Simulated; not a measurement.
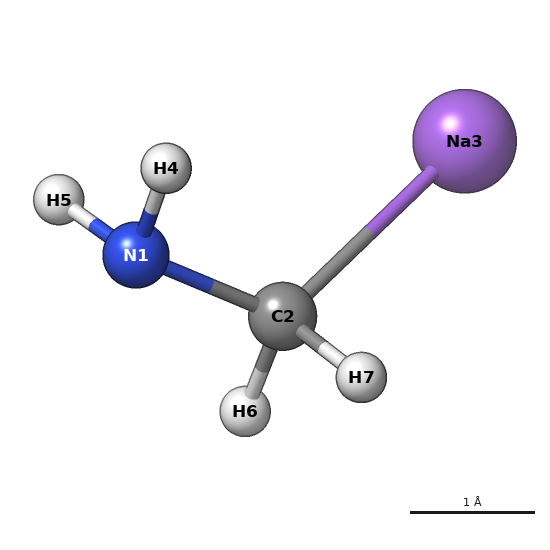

Atoms carry their numbers in the input. The geometry was computed by an optimisation with PBE0-D4/def2-TZVP. No frequency run is at hand to confirm it as a minimum.

List the bonds and their lengths.

```
  bond  length (Å)
 N1–C2       1.462
 N1–H4       1.011
 N1–H5       1.011
C2–Na3       2.396
 C2–H6       1.094
 C2–H7       1.094
```

Timing: the PBE0-D4/def2-TZVP relaxation behind this (7 atoms in its input) needed 14 s of wall time on 2 threads of Arm Neoverse V1. The host was shared with other jobs. The program was a development build.
